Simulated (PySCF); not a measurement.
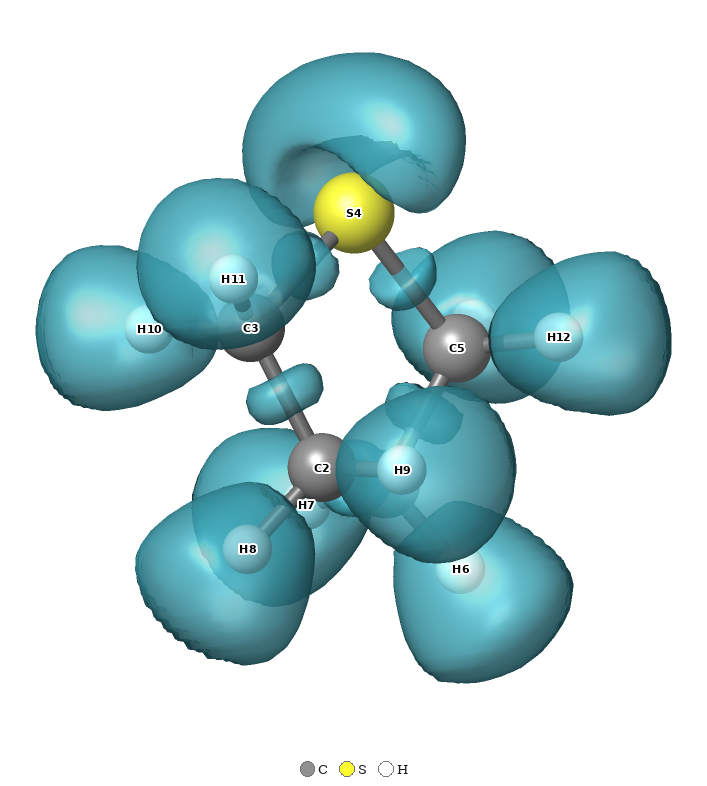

C4H8S (SMILES C1CC[S+]C1) (charge +1, doublet). Isosurface of the ELF at 0.85 (cyan), seen at an oblique angle. Only the valence region is drawn (cores and ρ < 0.01 e/Å³ removed).

Geometry: PBE0-D3(BJ)/def2-SVP.

The calculation used PySCF 2.14.0, density-fitted response routines, DFT single point, gas phase, functional wB97X.

```xyz
13

C     0.5491   -0.8608   -0.2907
C    -0.8534   -0.5842    0.2372
C    -1.1661    0.8686   -0.1054
S     0.3715    1.7929    0.0489
C     1.4114    0.3249    0.1296
H     0.9719   -1.7939    0.1085
H     0.5466   -0.9457   -1.3891
H    -1.6090   -1.2470   -0.2085
H    -0.8976   -0.7247    1.3290
H    -1.4610    1.0098   -1.1666
H    -1.9342    1.3734    0.5044
H     1.7278    0.2762    1.1927
H     2.3230    0.5155   -0.4616
```

Question: Identify the bonds, lone pairs and shells in this picture.

Answer: At this value the surface marks out three regions between bonded C–C atoms (shared pairs), two regions between bonded C–S atoms (shared pairs), eight regions around hydrogen nuclei and one lobe on S, pointing away from the bonds (non-bonding electrons, which may merge into one lobe).

Values along some short contacts:
C–C (1.52 Å): the ELF peaks at about 0.95 between the atoms (a covalent bond). C–S (1.80 Å): the ELF peaks at about 0.95 between the atoms (localised, covalent bonding).

The PySCF run behind this (13 atoms in its input) took 30 s of wall time on one thread of Arm Neoverse V2, with a peak memory of 0.82 GiB. The host was shared with other jobs, which can slow a run.
